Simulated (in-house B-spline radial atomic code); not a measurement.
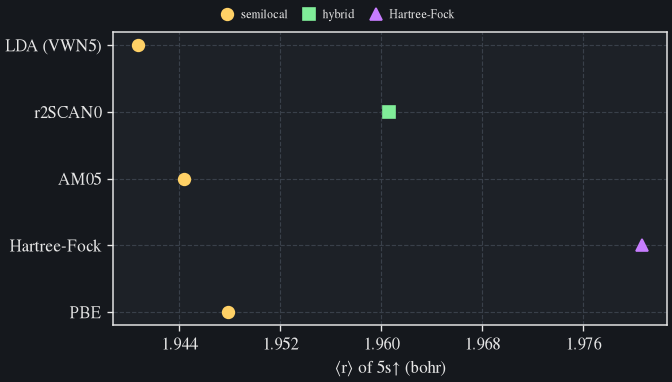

The I²⁺ ion; electrons: [Kr] 4d10 5s2 5p3 (high spin). All runs are non-relativistic, spin-polarised and spherical, computed with an in-house B-spline radial code. Hartree-Fock is the average over the configuration. The plot shows the mean radius (bohr) of the 5s up orbital by 5 methods.

**How much do the methods differ, and in which order?**

The most compact is LDA (VWN5) (1.941) and the most diffuse Hartree-Fock (1.981), a spread of 2.0 %. In order (bohr): LDA (VWN5) (1.941), AM05 (1.944), PBE (1.948), r2SCAN0 (1.961), Hartree-Fock (1.981).

Run times: 5 timed runs behind this took 0.12 to 0.26 s of wall time each (median 0.17 s), on one thread (processor not recorded).
